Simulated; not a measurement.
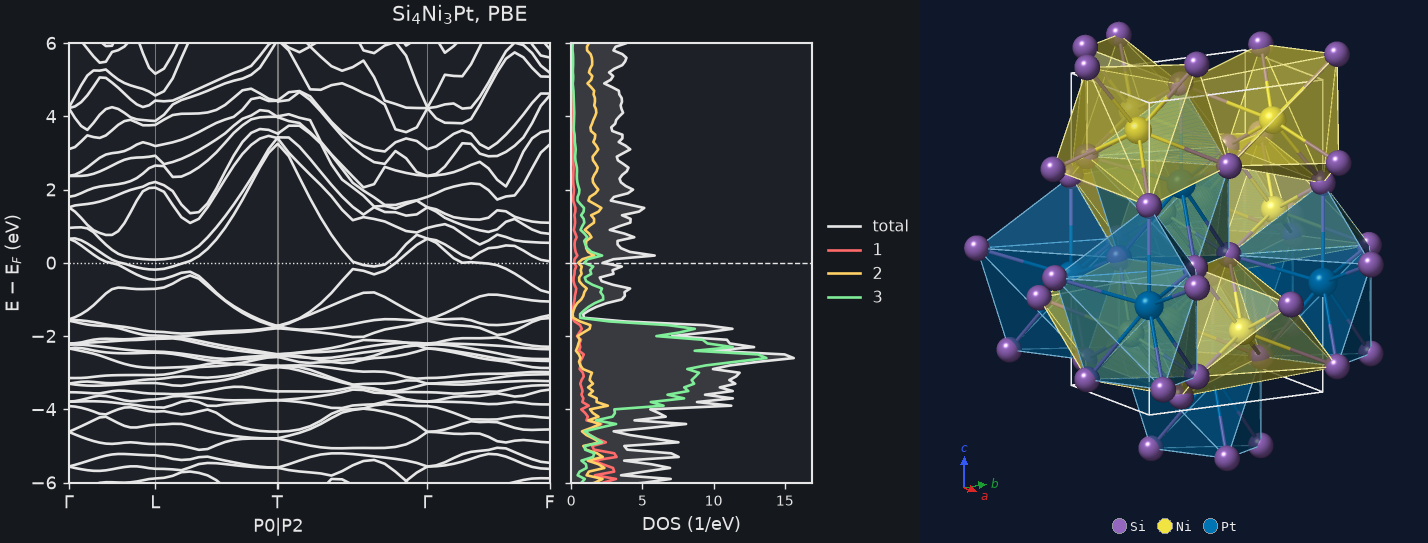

Band structure and density of states, beside the structure. Energies are counted from the Fermi level. The partial curves are projected on Löwdin-orthogonalised atomic shells.

The material is Si$_{4}$Ni$_{3}$Pt, space group R3, 8 atoms in the cell.

Computed with an electronic-structure code: DFT PBE, scalar-relativistic, plane waves, PAW, no spin polarisation, 12×12×12 k mesh, 420 eV cutoff, Gaussian smearing of 0.1 eV.

Question: The numbered curves are projections. Which is which? The candidates: Ni 3d, Pt 5d, Si 3p.

Answer: 1 is Pt 5d; 2 is Si 3p; 3 is Ni 3d.

Question: Metal, semiconductor or insulator?

Answer: A metal: 2 bands cross the Fermi level along this path.

The run has no spin polarisation, so a magnetic state may lie lower. The structure is an invented one, so it need not be a known or stable phase. Spin-orbit coupling is left out, which matters for Pt.

Timing: the PBE single point behind this (8 atoms in its input) needed 3.3 min on 4 threads of Intel Xeon at 2.7 GHz, with a peak memory of 2.4 GiB. The host was shared with other jobs. The program was a development build.
